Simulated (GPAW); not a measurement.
# Local fields in the sheet polarisability of LiBr (honeycomb monolayer), part 2 of 2

What do local fields do to the response of LiBr (honeycomb monolayer)?

GPAW 26.7.0; LDA and many-body steps on it, plane waves.

So far. Step 3 (RPA response): The static value is 0.42. Step 4 (RPA response, local-field cutoff (18×18×1 mesh, 226 …): The static value is 0.57.

## (6) RPA response, scissors (18×18×1 mesh, 226 bands, screening to 50 eV, broadening 0.2 eV)

Level of this step: linear response, RPA, on LDA, plane waves, PAW (GPAW).

run.py

```python
import json
import numpy as np
from gpaw.mpi import world
from gpaw.response.df import DielectricFunction

df = DielectricFunction('full.gpw',
    ecut=50,
    nbands=226,
    eta=0.2,
    frequencies={'type': 'nonlinear', 'domega0': 0.05, 'omega2': 10.0},
    intraband=False,
    truncation='2D',
    eshift=0.5,
    txt='df.txt')
res = {'optical': {}, 'eels': []}
for d in 'x':
    y0, y = df.get_polarizability(direction=d, xc='RPA', filename=None)
    res['optical'][d] = [y0.real, y0.imag, y.real, y.imag]
res['w'] = df.get_frequencies()
for q_c in []:
    res['eels'].append(df.get_eels_spectrum(q_c=q_c, xc='RPA', filename=None))

if world.rank == 0:
    with open('result.json', 'w') as f:
        json.dump(res, f, default=lambda x: x.tolist())
```

Launch:

```console
$ mpirun -n 4 gpaw python run.py
```

Numbers of over 12 decimals in the logs are rounded to 6 here.

Output:

```text
Using integrator: PointIntegrator
NonLinearFrequencyDescriptor(from 0.000 to 87.042 eV, 379 points)
Nonperiodic BCs:  [False False  True]
Using integrator: PointIntegrator
NonLinearFrequencyDescriptor(from 0.000 to 87.042 eV, 379 points)
Nonperiodic BCs:  [False False  True]

Calculating chi0 body with:
    Ground state adapter containing:
    Number of spins: 1
    Number of kpoints: 324
    Number of irreducible kpoints: 37
    Number of completely occupied states: 4
    Number of partially occupied states: 4
    Occupied states memory: 2.4609375 M / cpu

[...]
Ground state adapter containing:
    Number of spins: 1
    Number of kpoints: 324
    Number of irreducible kpoints: 37
    Number of completely occupied states: 4
    Number of partially occupied states: 4
    Occupied states memory: 2.4609375 M / cpu

    Linear response parametrization:
    Number of frequency points: 379
    Planewave cutoff: 50.0
    Number of bands: 226
    Number of planewaves: 139
    Broadening (eta): 0.2
Integrating chi0 head and wings.

Symmetries of q_c:
    Direct symmetries (Uq -> q): 6
    Indirect symmetries (TUq -> q): 6
In total 12 allowed symmetries.

  [... matrices ...]
37 groups of equivalent kpoints. 88.580247% reduction.

Integral kind: spectral function wings
```

It took 26 s on 4 MPI ranks of Arm Neoverse V1, shared host; peak memory 2.3 GiB; 1.7 min of CPU time.

Numbers from this step:

* static polarisability of the sheet (Å): 0.4009
* the same without local fields: 0.5429

The static value is 0.40.

The Im polarisability of the sheet has structure finer than the step of the table below, so its rows give means over 2.5 eV, whole bins alone (the curve runs from 0 to 39.8 eV). Peaks (eV: height): xx, no local fields 7.60: 1.72, 9.60: 1.49; xx, local fields 7.80: 0.999, 9.80: 0.788, 17.20: 0.370.

RPA, broadening 0.2 eV. Im polarisability of the sheet against photon energy; means over each step:

```
photon energy (eV)  xx, no local fields (Å)  xx, local fields (Å)
               2.5                  0.00897               0.00606
               5.0                   0.0974                0.0732
               7.5                     1.01                 0.649
              10.0                     1.11                 0.702
              12.5                    0.459                 0.422
              15.0                    0.251                 0.196
              17.5                    0.184                 0.234
              20.0                   0.0817                 0.127
              22.5                   0.0498                0.0839
              25.0                   0.0339                0.0711
              27.5                   0.0225                0.0554
              30.0                   0.0155                0.0379
              32.5                   0.0117                0.0396
              35.0                  0.00749                0.0259
              37.5                  0.00516                0.0178
```

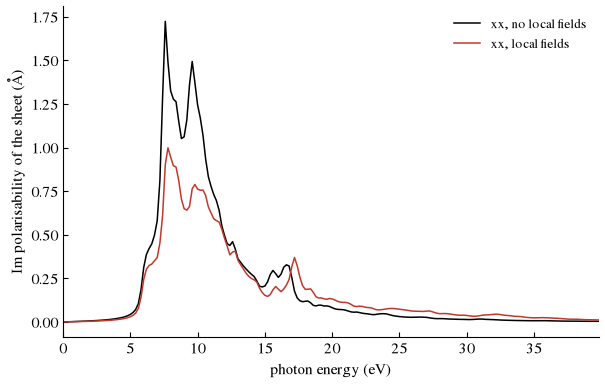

Im polarisability of the sheet against photon energy.

## (7) RPA response, q off the mesh (18×18×1 mesh, 226 bands, screening to 30 eV, broadening 0.2 eV)

run.py: that of step 6 with these lines changed.

```diff
@@ -6,3 +6,3 @@
 df = DielectricFunction('full.gpw',
-    ecut=50,
+    ecut=30,
     nbands=226,
@@ -12,3 +12,2 @@
     truncation='2D',
-    eshift=0.5,
     txt='df.txt')
@@ -19,3 +18,3 @@
 res['w'] = df.get_frequencies()
-for q_c in []:
+for q_c in [[0.137, 0, 0]]:
     res['eels'].append(df.get_eels_spectrum(q_c=q_c, xc='RPA', filename=None))
```

Launch:

```console
$ mpirun -n 4 gpaw python run.py
```

Output:

```text
Using integrator: PointIntegrator
NonLinearFrequencyDescriptor(from 0.000 to 87.042 eV, 379 points)
Nonperiodic BCs:  [False False  True]
Using integrator: PointIntegrator
NonLinearFrequencyDescriptor(from 0.000 to 87.042 eV, 379 points)
Nonperiodic BCs:  [False False  True]

Calculating chi0 body with:
    Ground state adapter containing:
    Number of spins: 1
    Number of kpoints: 324
    Number of irreducible kpoints: 37
    Number of completely occupied states: 4
    Number of partially occupied states: 4
    Occupied states memory: 2.4609375 M / cpu

[...]
Number of frequency points: 379
    Planewave cutoff: 30.0
    Number of bands: 226
    Number of planewaves: 59
    Broadening (eta): 0.2
    comm.size: 4
    kncomm.size: 4
    blockcomm.size: 1

    Memory estimate of potentially large arrays:
        chi0_wGG: 20.130905 M / cpu
Integrating chi0 body.

Symmetries of q_c:
    Direct symmetries (Uq -> q): 2
    Indirect symmetries (TUq -> q): 0
In total 2 allowed symmetries.

  [... matrices ...]
171 groups of equivalent kpoints. 47.222222% reduction.

Integral kind: spectral function

--- the script ended with ---
ValueError: Requested k-point is not on the grid. Please check that your q-points of interest are commensurate with the k-point grid.
```

The job ended after 30 s (4 MPI ranks; peak memory 1.7 GiB).

The run stopped with an error after 30 s.

The program's words: ValueError: Requested k-point is not on the grid. Please check that your q-points of interest are commensurate with the k-point grid.

The fault put into this input: q off the mesh.

## (8) The runs together

Times are wall times on 4 MPI ranks of Arm Neoverse V1, shared host, good to a factor of about two.

The polarisability of a sheet is α = (ε − 1) L / 4π, with L the height of the cell, and does not depend on L.

```
                                                                                             run  static polarisability (Å)  without local fields     time
                                                                                    RPA response                       0.42                  0.57  3.5 min
RPA response, local-field cutoff (18×18×1 mesh, 226 bands, screening to 5 eV, broadening 0.2 eV)                       0.57                  0.57     40 s
        RPA response, fewer bands (18×18×1 mesh, 9 bands, screening to 50 eV, broadening 0.2 eV)                       0.37                  0.44    5.4 s
         RPA response, scissors (18×18×1 mesh, 226 bands, screening to 50 eV, broadening 0.2 eV)                       0.40                  0.54     26 s
```

## (9) What came out

```json
{
  "RPA response": "static polarisability (Å) 0.42",
  "RPA response, local-field cutoff (18×18×1 mesh, 226 bands, screening to 5 eV, broadening 0.2 eV)": "static polarisability (Å) 0.57",
  "RPA response, fewer bands (18×18×1 mesh, 9 bands, screening to 50 eV, broadening 0.2 eV)": "static polarisability (Å) 0.37",
  "RPA response, scissors (18×18×1 mesh, 226 bands, screening to 50 eV, broadening 0.2 eV)": "static polarisability (Å) 0.40"
}
```

What this shows: In the optical limit the electronic static polarisability (Å) is 0.42, against 0.57 without local fields. RPA response, local-field cutoff (18×18×1 mesh, 226 bands, screening to 5 eV, broadening 0.2 eV): static polarisability (Å) = 0.57. RPA response, fewer bands (18×18×1 mesh, 9 bands, screening to 50 eV, broadening 0.2 eV): static polarisability (Å) = 0.37. RPA response, scissors (18×18×1 mesh, 226 bands, screening to 50 eV, broadening 0.2 eV): static polarisability (Å) = 0.40. ε(0) converges slowly with a Γ-centred mesh, and this one is not shown settled. Unless a shift is named, the levels are those of the density functional, and only a kernel with a long-range part can bind an exciton.

[Paths, hosts, dates, memory and timing lines, banners, echoed tables and standing remarks are left out of the program output.]

[Logs are printed without paths, hosts, clocks, repeated set-up lines and the standing remarks that a program may print on its own settings, such as how far it seeks lower states.]

[Runs of the session that timed out or met a known fault of the program may be left out.]

[Hosts, paths, dates, database ids (printed as entryN), source tags and the programs' standing remarks are cut or masked in the printed files.]
